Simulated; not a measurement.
**Simulated STM of Ga2Se2, 2 layers, AA'**

What would an STM show on Ga2Se2, 2 layers, AA' at several biases?

Method: plane-wave DFT, r2SCAN-D4, built-in PAW, in the first sound run; inputs show where later runs differ.

## 1. Starting point

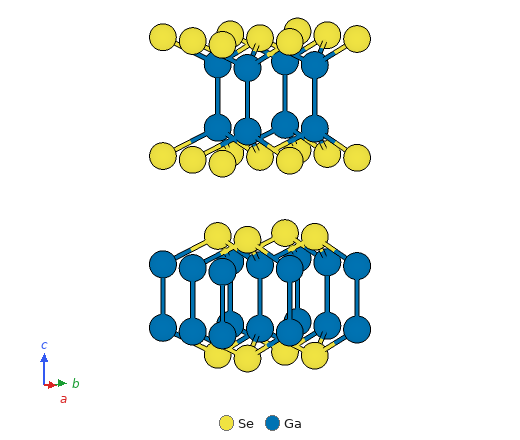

Start, viewed from the side, with the c axis up; selenium yellow, gallium blue. 2×2×1 cells are drawn. Bonds to atoms that aren't drawn are left out. Some periodic images of atoms are drawn too.

The cell holds 8 atoms: 4 Se and 4 Ga. Cell: a = 3.822 Å, b = 3.822 Å, c = 55.438 Å, α = 90.0°, β = 90.0°, γ = 120.0°. Vacuum lies along c.

## 2. Relaxing the slab

The starting cell is a guess, so the in-plane lattice and the atoms are relaxed first, with the slab cut off from its images along the normal.

input.yaml reads:

```yaml
crystal:
  lattice:
    - [3.822, 0.0, 0.0]
    - [-1.911, 3.3099490933, 0.0]
    - [0.0, 0.0, 55.4382099543]
  atoms:
    - { symbol: Se, position: [0.3333333333, 0.6666666667, 0.3896229697] }
    - { symbol: Ga, position: [0.0, 0.0, 0.4088254745] }
    - { symbol: Ga, position: [0.0, 0.0, 0.4528384396] }
    - { symbol: Se, position: [0.3333333333, 0.6666666667, 0.4720409443] }
    - { symbol: Se, position: [0.0, 0.0, 0.5279590557] }
    - { symbol: Ga, position: [0.3333333333, 0.6666666667, 0.5471615604] }
    - { symbol: Ga, position: [0.3333333333, 0.6666666667, 0.5911745255] }
    - { symbol: Se, position: [0.0, 0.0, 0.6103770303] }
  periodic: [true, true, false]
kpoints:
  mp_grid: { grid: [8, 8, 1] }
hamiltonian:
  xc: r2scan
  dispersion: d4
scf:
  occupations: { method: fermi_dirac, width: 0.05 }
  convergence: { dr2_threshold: 1.0e-09 }
relax:
  f_tol: 0.015
  max_steps: 90
  cell: {}
output:
  write_potential: true
  write_density: true
  volumetric_format: npy
```

Command:

```console
> dft run input.yaml --threads 4 --pin off --max-ram 6144MiB --backend cpu --events-out ev --progress --plain --runs-dir out
```

Numbers of over 12 decimals in the logs are rounded to 6 here.

The log of the run:

```text
Warning: relax.cell: scf.convergence.dr2_threshold = 1e-9 eV is looser than the 1.61767150102e-10 eV advised for a relaxation that steers and ends on the stress (1e-10 eV for each atom of the cell: 8, times the square of relax.cell.stress_2d_tol = 0.05 N/m over 22.2 Å (the atoms' height at the walk's start and 5 Å past either face), 2.248e-2 GPa, over a crystal's default 0.05). What an SCF threshold leaves in a stress goes as its square root, and in the free energy as the threshold itself, and one threshold admits the most on a small cell: [figures from the program's tests cut] Set scf.convergence.dr2_threshold to 1.61767150102e-10 eV or tighter. [rest of the remark cut]
Engine: dft, aarch64-unknown-linux-gnu
Pseudopotentials: kind: paw
Pseudopotential: Se, paw, valence charge 16, recommended cutoff 500 eV (meta_gga), Se.paw
Pseudopotential: Ga, paw, valence charge 13, recommended cutoff 500 eV (meta_gga), Ga.paw
Functional definition: r2SCAN
  parameter k0 = 0.174
  parameter k1 = 0.065
  parameter a1 = 4.9479
  exchange = r2scan_x(k0 = k0, k1 = k1, a1 = a1)
  correlation = r2scan_c
Crystal: 8 atoms, lattice volume = 701.328 Å³
Basis set: ecut = 500 eV, 17525 PW (Γ), exchange–correlation on 120×120×1620 points (64 copies of the dense FFT grid, shifted against one another)
Bands: 70, of which v1, the nominal top of the filled ones, is band 58 counted from 1 (57 counted from 0)
Symmetry: 12 space group operations
Space group: P-3m1 (ITA 164), of the structure as read, at distance tolerance 8.9e-5 Å
k-points: 10 of 64
Non-local potential: Se, projectors of the file, l = 0: 2, l = 1: 2, l = 2: 3, l = 3: 1
Non-local potential: Ga, projectors of the file, l = 0: 2, l = 1: 2, l = 2: 3, l = 3: 1
PAW form: soft (Blöchl's): semilocal exchange-correlation on the pseudo side does not see the compensation charge
PAW frozen core: Se, regenerated for the run's functional (the file was generated under x = pbe(κ = 0.804, μ = 0.219515), c = pbe(β = 0.066725))
PAW frozen core: Ga, regenerated for the run's functional (the file was generated under x = pbe(κ = 0.804, μ = 0.219515), c = pbe(β = 0.066725))
PAW one-centre angular grid: Se, 590 points (default); XC on 160 Gauss nodes
PAW one-centre angular grid: Ga, 590 points (default); XC on 160 Gauss nodes
Initial density: superposition of atomic densities (neutral atoms: chi_scale 0, normalization atom), corrected by the library's trained network
Initial wavefunctions: pseudopotential atomic-orbital guess
Functional: x = r2scan, c = r2scan; τ floored in thin density (d = 2e-4 eV/Å³)
SCF iter   1: F=—  HF=-37079.814813 eV  |F-HF|=—  |Δ(HF+E_count)|=         —  Δρ=4.34e-3  dr2=6.21e-2  dr2_τ=2.05e-2  ethr=1.77e-3  ⟨swp⟩=9.8  Hψ=3473  notcnv=0  defer=9
preconditioner: auto → Resta (q_TF=auto, 2.021 Å⁻¹)  ε∞=1.6  [insulator: Δε(μ)=1.379 eV  Ē_g=15.440 eV  σ=0.050 eV  W_gap=1.00  n_scr=112 (ndim 8)  ℏωp=12.2 eV  f_vac=0.717  D(μ)=0.00/eV (n_scr^D=0)  ε∞_Penn≈1.6  vacuum switching on, ρ_ref=1.7e-2 e/Å³]
SCF iter   2: F=—  HF=-37079.857669 eV  |F-HF|=—  |Δ(HF+E_count)|=   4.29e-2  Δρ=1.05e-3  dr2=1.75e-2  dr2_τ=2.60e-4  ethr=5.35e-5  ⟨swp⟩=3.5  Hψ=1766  notcnv=0  defer=60
SCF iter   3: F=—  HF=-37079.857046 eV  |F-HF|=—  |Δ(HF+E_count)|=   6.23e-4  Δρ=9.02e-4  dr2=1.22e-2  dr2_τ=1.02e-4  ethr=1.51e-5  ⟨swp⟩=2.4  Hψ=1240  notcnv=0  defer=60
SCF iter   4: F=—  HF=-37079.856829 eV  |F-HF|=—  |Δ(HF+E_count)|=   2.17e-4  Δρ=6.20e-4  dr2=3.72e-3  dr2_τ=4.08e-5  ethr=1.05e-5  ⟨swp⟩=2.9  Hψ=876  notcnv=0  defer=60
SCF iter   5: F=—  HF=-37079.856623 eV  |F-HF|=—  |Δ(HF+E_count)|=   2.06e-4  Δρ=3.48e-4  dr2=9.00e-4  dr2_τ=5.43e-6  ethr=3.21e-6  ⟨swp⟩=2.4  Hψ=963  notcnv=0  defer=60
SCF iter   6: F=—  HF=-37079.856613 eV  |F-HF|=—  |Δ(HF+E_count)|=   1.04e-5  Δρ=1.26e-4  dr2=8.35e-5  dr2_τ=5.67e-7  ethr=7.76e-7  ⟨swp⟩=3.1  Hψ=966  notcnv=0  defer=60
SCF iter   7: F=—  HF=-37079.856620 eV  |F-HF|=—  |Δ(HF+E_count)|=   7.54e-6  Δρ=3.93e-5  dr2=7.63e-6  dr2_τ=7.22e-8  ethr=7.20e-8  ⟨swp⟩=3.1  Hψ=1520  notcnv=0  defer=60
SCF iter   8: F=—  HF=-37079.856500 eV  |F-HF|=—  |Δ(HF+E_count)|=   1.20e-4  Δρ=1.07e-5  dr2=1.41e-6  dr2_τ=2.71e-8  ethr=6.58e-9  ⟨swp⟩=2.6  Hψ=1360  notcnv=0  defer=60
SCF iter   9: F=—  HF=-37079.856499 eV  |F-HF|=—  |Δ(HF+E_count)|=   2.95e-7  Δρ=4.67e-6  dr2=2.88e-7  dr2_τ=1.09e-9  ethr=1.21e-9  ⟨swp⟩=2.9  Hψ=1095  notcnv=0  defer=60
SCF iter  10: F=—  HF=-37079.856499 eV  |F-HF|=—  |Δ(HF+E_count)|=   7.37e-8  Δρ=8.54e-7  dr2=7.89e-9  dr2_τ=8.53e-11  ethr=2.48e-10  ⟨swp⟩=2.6  Hψ=1269  notcnv=0  defer=60
SCF iter  11: F=-37079.856499 eV  HF=-37079.856499 eV  |F-HF|=7.57e-10  |Δ(HF+E_count)|=   1.32e-9  Δρ=3.02e-7  dr2=9.42e-10  dr2_τ=9.34e-12  ethr=1.00e-12  ⟨swp⟩=8.5  Hψ=5523  notcnv=0
SCF 1 converged in 11 iterations: F = -37079.856499 eV  dr2 = 9.42e-10
  greatest PAW one-centre occupation: 1.000 electrons in one spin orbital (limit 2), on the Se atom at site 7 (counted from 0), in its partial waves of l = 2
relax step   1: F+E_penalty+E_count = -37079.85649933 eV  Δ(F+E_penalty+E_count) = +0.000e0 eV  max|allowed force component| = 4.786e-1 eV/Å  Δτ_max = 0.0000 Å  P = -0.993 N/m  Ω = 701.328 Å³  fix = [c, alpha, beta]  reactions: c +0.000 N/m  (11 SCF iters, accepted)
Crystal: 8 atoms, lattice volume = 678.074 Å³
Basis set: ecut = 500 eV, 17087 PW (Γ), exchange–correlation on 120×120×1620 points (64 copies of the dense FFT grid, shifted against one another)
Initial density: handed on by an earlier stage of this run
Initial wavefunctions: those handed on with the density
iter 1 solved again at ethr=8.96e-5 eV; its pass at ethr=3.10e-3 eV (dr2=1.04e-1 eV) is discarded
SCF iter   1: F=—  HF=-37079.889250 eV  |F-HF|=—  |Δ(HF+E_count)|=         —  Δρ=4.87e-3  dr2=1.05e-1  dr2_τ=2.85e-1  ethr=8.96e-5  ⟨swp⟩=3.5  Hψ=3860  notcnv=0
preconditioner: auto → Resta (q_TF=auto, 2.033 Å⁻¹)  ε∞=1.7  [insulator: Δε(μ)=1.928 eV  Ē_g=15.266 eV  σ=0.050 eV  W_gap=1.00  n_scr=100 (ndim 8)  ℏωp=12.4 eV  f_vac=0.710  D(μ)=0.00/eV (n_scr^D=0)  ε∞_Penn≈1.7  vacuum switching on, ρ_ref=1.7e-2 e/Å³]
SCF iter   2: F=—  HF=-37079.945099 eV  |F-HF|=—  |Δ(HF+E_count)|=   5.58e-2  Δρ=2.94e-3  dr2=3.96e-2  dr2_τ=5.13e-4  ethr=8.96e-5  ⟨swp⟩=5.2  Hψ=1493  notcnv=0  defer=1
SCF iter   3: F=—  HF=-37079.948170 eV  |F-HF|=—  |Δ(HF+E_count)|=   3.07e-3  Δρ=1.34e-3  dr2=1.41e-2  dr2_τ=1.46e-4  ethr=3.42e-5  ⟨swp⟩=3.8  Hψ=1238  notcnv=0  defer=6
SCF iter   4: F=—  HF=-37079.951078 eV  |F-HF|=—  |Δ(HF+E_count)|=   2.91e-3  Δρ=5.47e-4  dr2=1.74e-2  dr2_τ=7.14e-5  ethr=1.22e-5  ⟨swp⟩=4.2  Hψ=1352  notcnv=0  defer=18
[...]
SCF iter   9: F=—  HF=-37079.973248 eV  |F-HF|=—  |Δ(HF+E_count)|=   1.22e-4  Δρ=3.59e-6  dr2=8.84e-8  dr2_τ=2.16e-9  ethr=9.56e-10  ⟨swp⟩=2.3  Hψ=1085  notcnv=0  defer=60
SCF iter  10: F=—  HF=-37079.973248 eV  |F-HF|=—  |Δ(HF+E_count)|=   8.66e-8  Δρ=1.12e-6  dr2=5.62e-9  dr2_τ=1.59e-10  ethr=7.62e-11  ⟨swp⟩=3.0  Hψ=1482  notcnv=0  defer=60
SCF iter  11: F=-37079.973248 eV  HF=-37079.973248 eV  |F-HF|=3.44e-9  |Δ(HF+E_count)|=   5.93e-9  Δρ=3.58e-7  dr2=6.21e-10  dr2_τ=2.39e-11  ethr=1.00e-12  ⟨swp⟩=11.0  Hψ=5068  notcnv=0
SCF 3 converged in 11 iterations: F = -37079.973248 eV  dr2 = 6.21e-10
relax step   3: F+E_penalty+E_count = -37079.97324816 eV  Δ(F+E_penalty+E_count) = -2.424e-2 eV  max|allowed force component| = 8.928e-2 eV/Å  Δτ_max = 0.1933 Å  P = -0.478 N/m  Ω = 679.921 Å³  energy of the carried Pulay correction = +1.137e-3 eV  fix = [c, alpha, beta]  reactions: c -0.000 N/m  (11 SCF iters, accepted)
[...]
relax step   4: F+E_penalty+E_count = -37079.97592717 eV  Δ(F+E_penalty+E_count) = -2.679e-3 eV  max|allowed force component| = 1.452e-2 eV/Å  Δτ_max = 0.0290 Å  P = -0.108 N/m  Ω = 677.545 Å³  energy of the carried Pulay correction = +1.266e-3 eV  fix = [c, alpha, beta]  reactions: c -0.000 N/m  (10 SCF iters, accepted)
[...]
relax step   5: F+E_penalty+E_count = -37079.97615818 eV  Δ(F+E_penalty+E_count) = -2.310e-4 eV  max|allowed force component| = 1.289e-3 eV/Å  Δτ_max = 0.0100 Å  P = -0.004 N/m  Ω = 676.875 Å³  energy of the carried Pulay correction = +1.302e-3 eV  fix = [c, alpha, beta]  reactions: c -0.000 N/m  (10 SCF iters, accepted)
Initial wavefunctions: pseudopotential atomic-orbital guess (no wavefunctions were taken with the density)
iter 1 solved again at ethr=2.81e-7 eV; its pass at ethr=3.10e-3 eV (dr2=3.26e-4 eV) is discarded
SCF iter   1: F=—  HF=-37079.974891 eV  |F-HF|=—  |Δ(HF+E_count)|=         —  Δρ=1.96e-5  dr2=8.90e-7  dr2_τ=6.70e-7  ethr=2.81e-7  ⟨swp⟩=5.0  Hψ=6037  notcnv=0
preconditioner: auto → Resta (q_TF=auto, 2.033 Å⁻¹)  ε∞=1.7  [insulator: Δε(μ)=2.114 eV  Ē_g=15.341 eV  σ=0.050 eV  W_gap=1.00  n_scr=100 (ndim 8)  ℏωp=12.4 eV  f_vac=0.707  D(μ)=0.00/eV (n_scr^D=0)  ε∞_Penn≈1.7  vacuum switching on, ρ_ref=1.7e-2 e/Å³]
SCF iter   2: F=—  HF=-37079.974999 eV  |F-HF|=—  |Δ(HF+E_count)|=   1.07e-4  Δρ=1.46e-5  dr2=6.37e-7  dr2_τ=2.08e-8  ethr=7.68e-10  ⟨swp⟩=3.3  Hψ=1672  notcnv=0
SCF iter   3: F=—  HF=-37079.974999 eV  |F-HF|=—  |Δ(HF+E_count)|=   2.32e-7  Δρ=2.52e-6  dr2=1.12e-7  dr2_τ=3.24e-9  ethr=5.49e-10  ⟨swp⟩=2.0  Hψ=1080  notcnv=0
SCF iter   4: F=—  HF=-37079.974999 eV  |F-HF|=—  |Δ(HF+E_count)|=   7.79e-8  Δρ=8.36e-7  dr2=1.46e-8  dr2_τ=3.24e-10  ethr=9.65e-11  ⟨swp⟩=3.0  Hψ=1425  notcnv=0
SCF iter   5: F=—  HF=-37079.974999 eV  |F-HF|=—  |Δ(HF+E_count)|=   1.81e-9  Δρ=4.42e-7  dr2=1.93e-9  dr2_τ=2.10e-11  ethr=1.26e-11  ⟨swp⟩=2.1  Hψ=831  notcnv=0
SCF iter   6: F=—  HF=-37079.974999 eV  |F-HF|=—  |Δ(HF+E_count)|=   1.02e-9  Δρ=2.16e-7  dr2=1.75e-9  dr2_τ=1.38e-11  ethr=1.00e-12  ⟨swp⟩=13.5  Hψ=4904  notcnv=0
SCF iter   7: F=-37079.974999 eV  HF=-37079.974999 eV  |F-HF|=5.82e-11  |Δ(HF+E_count)|=   1.24e-9  Δρ=7.09e-8  dr2=9.89e-11  dr2_τ=1.19e-12  ethr=1.00e-12  ⟨swp⟩=7.0  Hψ=4028  notcnv=0
SCF 6 converged in 7 iterations: F = -37079.974999 eV  dr2 = 9.89e-11
relax step   6: F+E_penalty+E_count = -37079.97499877 eV  Δ(F+E_penalty+E_count) = +1.159e-3 eV  max|allowed force component| = 1.350e-3 eV/Å  Δτ_max = 0.0000 Å  P = -0.014 N/m  Ω = 676.875 Å³  fix = [c, alpha, beta]  reactions: c -0.000 N/m  stress off target by 1.45e-2 N/m on what of the cell is left free  SCF on the basis re-selected at this cell (its energy is not comparable with the rows above)  (7 SCF iters)
basis re-selected at this cell: Δ(F+E_penalty+E_count) = +1.159e-3 eV, ΔP = -0.010 N/m vs the last step (what re-selecting the basis moved, of the pressure what is left beyond the Pulay correction that the steps carried, after the strain that the cell walked since its last selection, with what the two solves' SCF thresholds leave and, on support functions, any second-order correction that the steps lacked; it is no m [...]
WARN: The output density's exchange-correlation potential varies sharply where the density is thin. Do not read a vacuum level from v_tot or v_xc, or from such a field of the output density. On a cell that repeats whose density bears no net charge and no dipole along the vacuum's axis use v_es (v_loc + v_h of the components); under efield.dipole_correction with no amplitude use v_es + v_field, which holds any externa [...]
SCF converged after 7 iterations
Free energy (F): -37079.974999 eV
Harris-Foulkes:  -37079.974999 eV  (|F-HF|=5.82e-11)
Internal energy: -37079.974999 eV  (E = F + TS)
E sigma→0 (E₀):  -37079.974999 eV
Fermi energy:    -4.664831 eV
--- Per-component energies (eV) ---
  E_band       = -3385.913068
  E_kinetic    = 934.884889
  E_local      = -881798.378282  (includes V_loc(G=0)·N_el)
  E_nonlocal   = -673.914332
  E_hartree    = 439824.715260
  E_xc         = -642.169430
  E_vxc        = -660.623800  (∫ρ·V_xc dr)
  E_paw        = -15714.812349  (= ΣΔE_a)
  E_vpaw       = -870.968572  (= ΣTr[D̂ρ^β])
  E_aug_tail   = -0.000984  (compensation charges beyond the density's cutoff)
  E_vtau       = 33.652223  (kinetic-family band-sum trace: ∫τ·v_τ [+ j·A + Jᵃ·Aᵃ] dr)
  E_ewald      = 421000.276751
  E_disp       = -0.905162  (pairwise vdW)
  E_core_change = -9.671360  (= ΣΔE_core)
  E_smearing   = -0.000000  (= −TS)
  E_closure    = 0.000000  (closes the sum)
  Σ components = -37079.974999   (vs F -37079.974999, Δ=0.00e0)
--- Forces (eV/Å), atoms counted from 1 ---
  atom   1  Se    -0.00000000     0.00000000     0.00049216
  atom   2  Ga     0.00000000    -0.00000000     0.00070500
  atom   3  Ga     0.00000000    -0.00000000     0.00091187
  atom   4  Se    -0.00000000     0.00000000     0.00135026
  atom   5  Se     0.00000000    -0.00000000    -0.00135026
  atom   6  Ga    -0.00000000     0.00000000    -0.00091187
  atom   7  Ga    -0.00000000     0.00000000    -0.00070500
  atom   8  Se     0.00000000    -0.00000000    -0.00049216
  max |Σ_I F_I| component: 2.17e-19 eV/Å
--- 2D stress c σ (N/m, compression-positive) ---
       -0.014482      -0.000000       0.000000
       -0.000000      -0.014482       0.000000
        0.000000       0.000000      -0.000000
  P = ½ c Tr σ = -0.0145 N/m
--- Band table (eV; the first three rows and the last of 10) ---
  k-point 0: bands = [... 54 lower, -6.5797, -6.5797, -6.4591, -5.7509, -3.6313, -3.2086, -2.5814, -2.5207, ... 8 higher]
  k-point 1: bands = [... 54 lower, -6.8584, -6.8073, -6.2517, -5.7457, -2.7709, -2.5311, -2.1079, -2.0042, ... 8 higher]
  k-point 2: bands = [... 54 lower, -7.3455, -7.2819, -6.3281, -6.1243, -3.0303, -2.8045, -2.5331, -2.4808, ... 8 higher]
  k-point 9: bands = [... 54 lower, -7.7559, -7.7125, -7.4812, -7.4444, -3.2217, -2.9997, -2.3819, -2.2099, ... 8 higher]
  ° read free of the cell's end (the report's vacuum.weakly_bound_levels)
--- Relaxed structure (5 steps of the walk, 5 accepted, 1 SCFs on fresh bases) ---
  F+E_penalty+E_count = -37079.97499877 eV   max|allowed force component| = 1.350e-3 eV/Å   (the final SCF, on the basis selected at the relaxed cell)
  cell:  # Å, volume = 676.8747 Å³
    - [3.754778, 0.0, 0]
    - [-1.877389, 3.251733, 0]
    - [0, 0, 55.4382099543]
  atoms:
    - { symbol: Se, position: [0.333333, 0.666667, 0.384082] }
    - { symbol: Ga, position: [9.251858539620023e-18, -5.088522196306341e-17, 0.404950] }
    - { symbol: Ga, position: [9.251858539620023e-18, -5.088522196306341e-17, 0.448818] }
    - { symbol: Se, position: [0.333333, 0.666667, 0.469659] }
    - { symbol: Se, position: [9.251858539620023e-18, -5.088522196306341e-17, 0.530341] }
    - { symbol: Ga, position: [0.333333, 0.666667, 0.551182] }
    - { symbol: Ga, position: [0.333333, 0.666667, 0.595050] }
    - { symbol: Se, position: [9.25185853962003e-18, -5.08852219630634e-17, 0.615918] }
```

Elapsed: 2.5 min, on 4 threads of Arm Neoverse V1, shared host; peak memory 3 GiB; 9.5 min of CPU time.

Relaxation path:

| step | energy less that of the first step (eV) | largest force component (eV/Å) | volume (Å³) |
| --- | --- | --- | --- |
| 1 | 0.0000 | 0.4786 | 701.33 |
| 2 | -0.0925 | 0.2713 | 678.07 |
| 3 | -0.1167 | 0.0893 | 679.92 |
| 4 | -0.1194 | 0.0145 | 677.55 |
| 5 | -0.1197 | 0.0013 | 676.87 |
| 6* | -0.1185 | 0.0014 | 676.87 |

Relaxation steps marked * repeat the geometry before them on a plane-wave basis chosen anew for their cell, so energy and pressure can jump there.

Forces are held to the 12 operations that the run works with; a distortion that breaks them can't arise in this run.

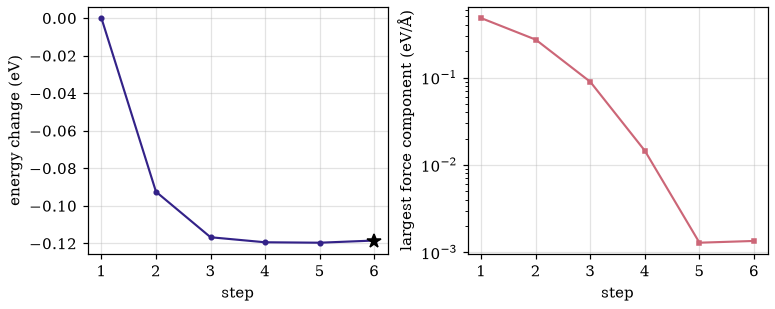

Energy and largest force along the relaxation. Stars mark steps on a basis chosen anew.

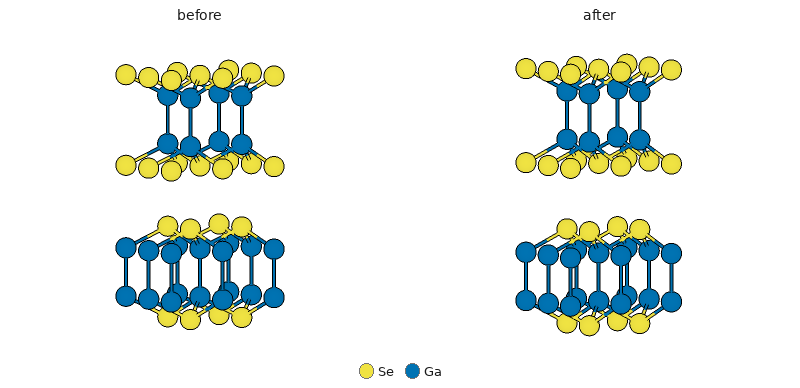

Before and after, at one scale. Bonds to atoms that aren't drawn are left out.

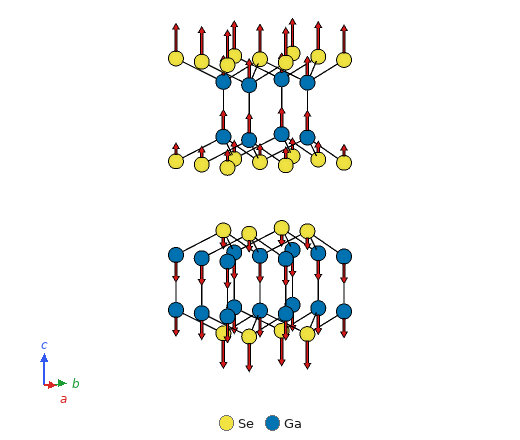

Displacements in the relaxation, exaggerated, measured against the changing cell; the longest in the cell stands for 0.31 Å. Bonds to atoms that aren't drawn are left out. 2×2×1 cells are drawn. Some periodic images of atoms are drawn too.

| cell as run | before | after | change |
| --- | --- | --- | --- |
| a (Å) | 3.822 | 3.755 | -1.8 % |
| b (Å) | 3.822 | 3.755 | -1.8 % |

The atoms that moved most (Å, along periodic axes as changes of fractional coordinates times the final cell, across vacuum about the mean position):

| atom | dx | dy | dz | length |
| --- | --- | --- | --- | --- |
| Se8 | 0.000 | 0.000 | 0.307 | 0.307 |
| Se1 | 0.000 | 0.000 | -0.307 | 0.307 |
| Ga3 | 0.000 | 0.000 | -0.223 | 0.223 |
| Ga6 | 0.000 | 0.000 | 0.223 | 0.223 |
| Ga2 | 0.000 | 0.000 | -0.215 | 0.215 |
| Ga7 | 0.000 | 0.000 | 0.215 | 0.215 |
| Se4 | 0.000 | 0.000 | -0.132 | 0.132 |
| Se5 | 0.000 | 0.000 | 0.132 | 0.132 |

This step gave:

* gap on the k-mesh: 2.114 eV

The lattice constant a goes from 3.822 to 3.755 Å.

(Continued in part 2 of 3.)

[Logs are printed without paths, hosts, clocks, repeated set-up lines and the standing remarks that a program may print on its own settings, such as how far it seeks lower states.]

[Hosts, paths, dates, database ids (printed as entryN), source tags and the programs' standing remarks are cut or masked in the printed files.]
